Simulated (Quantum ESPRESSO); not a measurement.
# SrI₂: electron bands

A single layer of SrI₂ with a hexagonal cell, 3.6 Å from its lowest to its highest nuclei, a = 4.831 Å in the plane. The bands below were taken from a PBE calculation with spin–orbit coupling by Quantum ESPRESSO (a plane-wave cutoff of 1034 eV). Dots are the computed points. Zero is the top of the valence band.

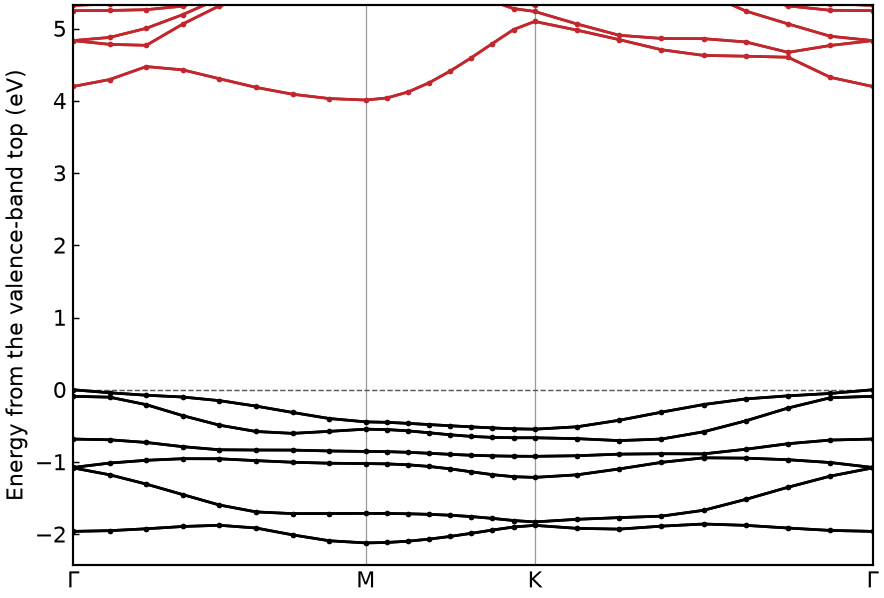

**Where on the path is the highest filled state?** At Γ.

**Where does the lowest empty state lie?** At M.

**Is the gap on this path direct, and how large is it?** Indirect, 4.01 eV; the smallest vertical gap is 4.20 eV.

PBE as a rule gives too small a gap, so the measured one is probably larger.

Wall times in the study that this comes from, which may hold more runs than are used here (Quantum ESPRESSO's pw.x, PBE, spin-orbit, SrI2, 3 atoms, cutoff 76 Ry), all on 4 MPI ranks of Arm Neoverse V1, shared host:

| run | k-mesh | wall time |
| --- | --- | --- |
| SCF | 9×9×1 | 3.9 min |
| bands at fixed density | – | 3.2 min |

Each time is that of one step. Some steps read the files of earlier runs, which need not all be listed here.

[This study's Quantum ESPRESSO runs used version 7.5.]
